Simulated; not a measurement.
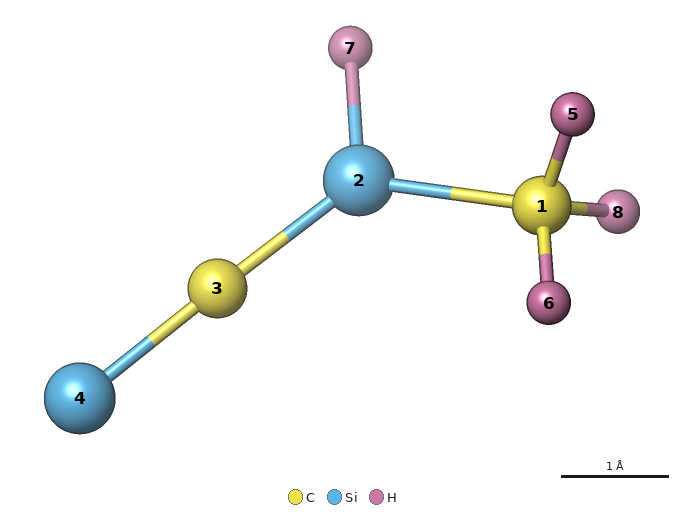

Orthographic view. Depth is shown by fading: the farther an atom, the more it takes the colour of the background. The geometry was computed by an optimisation with PBE0-D4/def2-TZVP. No frequency run is at hand to confirm it as a minimum.

Give the geometry as a Z-matrix, atoms in numerical order, with these reference atoms: 2 to 1; 3 to 2, 1; 4 to 3, 1, 2; 5 to 1, 2, 3; 6 to 1, 5, 2; 7 to 2, 3, 1; 8 to 1, 6, 5.

```
C  
Si   1   1.854
C    2   1.691   1   126.6
Si   3   1.668   1   151.8   2   175.8
H    1   1.094   2   110.1   3  -120.8
H    1   1.090   5   109.3   2  -122.0
H    2   1.487   3   122.9   1  -179.8
H    1   1.094   6   109.3   5   116.9
```

Time and hardware: the PBE0-D4/def2-TZVP run behind this (8 atoms in its input) took 97 s of wall time on 2 threads of AMD EPYC 7571. The host was shared, and the program was a development build.
